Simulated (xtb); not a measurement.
# Energy and gradient calculation, with input and output: C3H6B (charge −1)

The run: energy and gradient calculation of C3H6B, charge −1, SMILES [BH3-]C#CC. Method and program: GFN1-xTB (xtb 6.7.1).

The geometry comes from this level: GFN2-xTB.

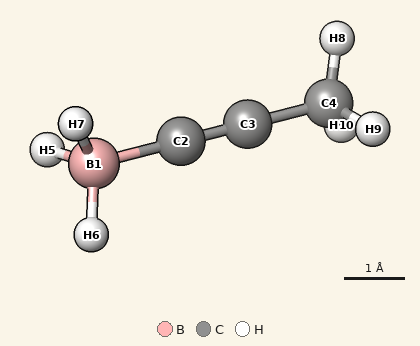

The structure as given in the input (ball-and-stick view, seen at a tilt; atoms are numbered from 1 in the order of the input). Bond lengths as drawn: B–C 1.58 Å, B–H 1.23 Å, C–C 1.21 to 1.46 Å and C–H 1.10 Å.

Input (geom.xyz):
```
10

B     -1.410310     1.165270    -1.089600
C     -0.368940     0.300490    -0.283580
C      0.429520    -0.359590     0.334010
C      1.402250    -1.158710     1.082640
H     -2.111610     0.427120    -1.778060
H     -2.120180     1.787890    -0.301940
H     -0.810540     1.956540    -1.814820
H      2.209230    -1.510500     0.428490
H      1.855000    -0.570630     1.890080
H      0.925570    -2.037890     1.532790
```

Machine: 1 thread of Intel Xeon @ 2.50GHz (Skylake/Cascade Lake), 16 GiB of memory available, shared host.

Command:
```bash
xtb geom.xyz --gfn 1 --json -c -1 -u 0 --grad | tee xtb.out
```

The program's output:
```
* xtb version 6.7.1
   ID    Z sym.   atoms
    1    5 B      1
    2    6 C      2-4
    3    1 H      5-10

           -------------------------------------------------
          |                Calculation Setup                |
           -------------------------------------------------

          program call               : xtb geom.xyz --gfn 1 --json -c -1 -u 0 --grad
          coordinate file            : geom.xyz
          omp threads                :                     1

           -------------------------------------------------
          |                 G F N 1 - x T B                 |
           -------------------------------------------------

      * Hamiltonian:
        H0-scaling (s, p, d)           1.850000    2.250000    2.000000
        zeta-weighting                 0.000000
      * Dispersion:
        s8                             2.400000
        a1                             0.630000
        a2                             5.000000
        s9                             0.000000
      * Repulsion:
        kExp                           1.500000
        rExp                           1.000000
      * Coulomb:
        alpha                          2.000000
        third order                    atomic
        anisotropic                    false
      * Halogen bond correction:
        rad-scale                      1.300000
        damping                        0.440000

          ...................................................
          :                      SETUP                      :
          :.................................................:
          :  # basis functions                  28          :
          :  # atomic orbitals                  28          :
          :  # shells                           20          :
          :  # electrons                        22          :
          :  # halogen bonds                     0          :
          :  max. iterations                   250          :
          :  Hamiltonian                  GFN1-xTB          :
          :  restarted?                      false          :
          :  GBSA solvation                  false          :
          :  PC potential                    false          :
          :  electronic temp.          300.0000000     K    :
          :  accuracy                    1.0000000          :
          :  -> integral cutoff          0.2500000E+02      :
          :  -> integral neglect         0.1000000E-07      :
          :  -> SCF convergence          0.1000000E-05 Eh   :
          :  -> wf. convergence          0.2000000E-04 e    :
          :  Broyden damping             0.4000000          :
          :  net charge                         -1          :
          :  unpaired electrons                  0          :
          ...................................................

 iter      E             dE          RMSdq      gap      omega  full diag
   1    -11.2839310 -0.112839E+02  0.955E+00    6.27       0.0  T
   2    -11.3158234 -0.318924E-01  0.575E+00    6.04       1.0  T
   3    -11.3154922  0.331221E-03  0.112E+00    5.47       1.0  T
   4    -11.3193256 -0.383343E-02  0.277E-01    5.37       1.0  T
   5    -11.3196504 -0.324802E-03  0.477E-02    5.53       1.0  T
   6    -11.3196576 -0.720487E-05  0.181E-02    5.53       1.7  T
   7    -11.3196578 -0.217096E-06  0.255E-03    5.55      12.4  T
   8    -11.3196579 -0.297865E-07  0.843E-04    5.54      37.5  T
   9    -11.3196579 -0.198588E-08  0.873E-05    5.54     362.2  T
  10    -11.3196579 -0.976819E-11  0.354E-05    5.54     892.7  T

   *** convergence criteria satisfied after 10 iterations ***

         #    Occupation            Energy/Eh            Energy/eV
      -------------------------------------------------------------
         1        2.0000           -0.4752282             -12.9316
       ...           ...                  ...                  ...
         5        2.0000           -0.3560695              -9.6891
         6        2.0000           -0.3249744              -8.8430
         7        2.0000           -0.2393866              -6.5140
         8        2.0000           -0.2393710              -6.5136
         9        2.0000           -0.2292349              -6.2378
        10        2.0000           -0.1898960              -5.1673
        11        2.0000           -0.1898275              -5.1655 (HOMO)
        12                          0.0138830               0.3778 (LUMO)
        13                          0.0330000               0.8980
        14                          0.0330150               0.8984
        15                          0.0857203               2.3326
        16                          0.0857492               2.3334
       ...                                ...                  ...
        28                          1.5206829              41.3799
      -------------------------------------------------------------
                  HL-Gap            0.2037105 Eh            5.5432 eV
             Fermi-level           -0.0879722 Eh           -2.3938 eV

 SCC (total)                   0 d,  0 h,  0 min,  0.007 sec
 SCC setup                      ...        0 min,  0.000 sec (  1.310%)
 Dispersion                     ...        0 min,  0.000 sec (  1.084%)
 classical contributions        ...        0 min,  0.000 sec (  0.334%)
 integral evaluation            ...        0 min,  0.002 sec ( 21.315%)
 iterations                     ...        0 min,  0.002 sec ( 28.618%)
 molecular gradient             ...        0 min,  0.003 sec ( 45.157%)
 printout                       ...        0 min,  0.000 sec (  2.026%)

         :::::::::::::::::::::::::::::::::::::::::::::::::::::
         ::                     SUMMARY                     ::
         :::::::::::::::::::::::::::::::::::::::::::::::::::::
         :: total energy             -11.109699396356 Eh    ::
         :: gradient norm              0.012217217004 Eh/a0 ::
         :: HOMO-LUMO gap              5.543245543180 eV    ::
         ::.................................................::
         :: SCC energy               -11.319657874773 Eh    ::
         :: -> electrostatic           0.117540779056 Eh    ::
         :: repulsion energy           0.212322347630 Eh    ::
         :: dispersion energy         -0.002363869212 Eh    ::
         :: halogen bond corr.         0.000000000000 Eh    ::
         :: add. restraining           0.000000000000 Eh    ::
         :: total charge              -1.000000000000 e     ::
         :::::::::::::::::::::::::::::::::::::::::::::::::::::

           -------------------------------------------------
          |                Property Printout                |
           -------------------------------------------------

    * Orbital Energies and Occupations

         #    Occupation            Energy/Eh            Energy/eV
      -------------------------------------------------------------
         1        2.0000           -0.4752282             -12.9316
         2        2.0000           -0.4035170             -10.9803
         3        2.0000           -0.3693046             -10.0493
         4        2.0000           -0.3692809             -10.0486
         5        2.0000           -0.3560695              -9.6891
         6        2.0000           -0.3249744              -8.8430
         7        2.0000           -0.2393866              -6.5140
         8        2.0000           -0.2393710              -6.5136
         9        2.0000           -0.2292349              -6.2378
        10        2.0000           -0.1898960              -5.1673
        11        2.0000           -0.1898275              -5.1655 (HOMO)
        12                          0.0138830               0.3778 (LUMO)
        13                          0.0330000               0.8980
        14                          0.0330150               0.8984
        15                          0.0857203               2.3326
        16                          0.0857492               2.3334
        17                          0.1577096               4.2915
        18                          0.1919504               5.2232
        19                          0.1919937               5.2244
        20                          0.2821746               7.6784
        21                          0.4222312              11.4895
        22                          0.4223448              11.4926
       ...                                ...                  ...
        28                          1.5206829              41.3799
      -------------------------------------------------------------
                  HL-Gap            0.2037105 Eh            5.5432 eV
             Fermi-level           -0.0879722 Eh           -2.3938 eV

  Mulliken/CM5 charges         n(s)   n(p)   n(d)
     1B    -0.15878 -0.49690   0.883  2.276  0.000
     2C    -0.08199 -0.02938   1.204  2.878  0.000
     3C    -0.20606 -0.21465   1.085  3.121  0.000
     4C    -0.04475 -0.18565   0.986  3.059  0.000
     5H    -0.16098 -0.06688   1.161  0.000  0.000
     6H    -0.16107 -0.06708   1.161  0.000  0.000
     7H    -0.16099 -0.06699   1.161  0.000  0.000
     8H    -0.00845  0.04251   1.008  0.000  0.000
     9H    -0.00840  0.04257   1.008  0.000  0.000
    10H    -0.00853  0.04244   1.009  0.000  0.000

Wiberg/Mayer (AO) data.
largest (>0.10) Wiberg bond orders for each atom

 ---------------------------------------------------------------------------
     #   Z sym  total        # sym  WBO       # sym  WBO       # sym  WBO
 ---------------------------------------------------------------------------
     1   5 B    3.806 --     2 C    0.983     5 H    0.932     7 H    0.932
                             6 H    0.932
     2   6 C    3.897 --     3 C    2.797     1 B    0.983
     3   6 C    3.952 --     2 C    2.797     4 C    1.034
     4   6 C    3.992 --     3 C    1.034    10 H    0.978     8 H    0.978
                             9 H    0.978
     5   1 H    0.983 --     1 B    0.932
     6   1 H    0.983 --     1 B    0.932
     7   1 H    0.983 --     1 B    0.932
     8   1 H    1.015 --     4 C    0.978
     9   1 H    1.015 --     4 C    0.978
    10   1 H    1.015 --     4 C    0.978
 ---------------------------------------------------------------------------

Topologies differ in total number of bonds
Writing topology from bond orders to xtbtopo.mol

 dipole moment from electron density (au)
     X       Y       Z
   1.9588  -1.6163   1.5115  total (Debye):    7.512

           -------------------------------------------------
          | TOTAL ENERGY              -11.109699396356 Eh   |
          | GRADIENT NORM               0.012217217004 Eh/α |
          | HOMO-LUMO GAP               5.543245543180 eV   |
           -------------------------------------------------

------------------------------------------------------------------------
------------------------------------------------------------------------
 total:
 *  cpu-time:     0 d,  0 h,  0 min,  0.014 sec
 * ratio c/w:     1.000 speedup
 SCF:
 *  cpu-time:     0 d,  0 h,  0 min,  0.007 sec
 * ratio c/w:     1.000 speedup
```

Standard error:
```
normal termination of xtb
```

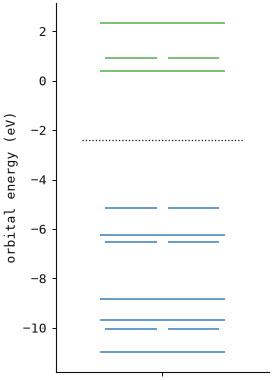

Orbital energies near the frontier; the dotted line parts filled from empty levels, and levels within 0.02 eV of each other stand side by side. Highest filled −5.17 eV, lowest empty 0.38 eV, 5.55 eV apart.

Results in brief:

- outcome: converged
- electrons treated: 22
- total energy: −11.109699 hartree
- dispersion energy: −0.002364 hartree
- basis functions: 28
- largest force: 0.551 eV/Å
- HOMO: −5.17 eV
- LUMO: 0.38 eV
- peak memory: 0.07 GiB
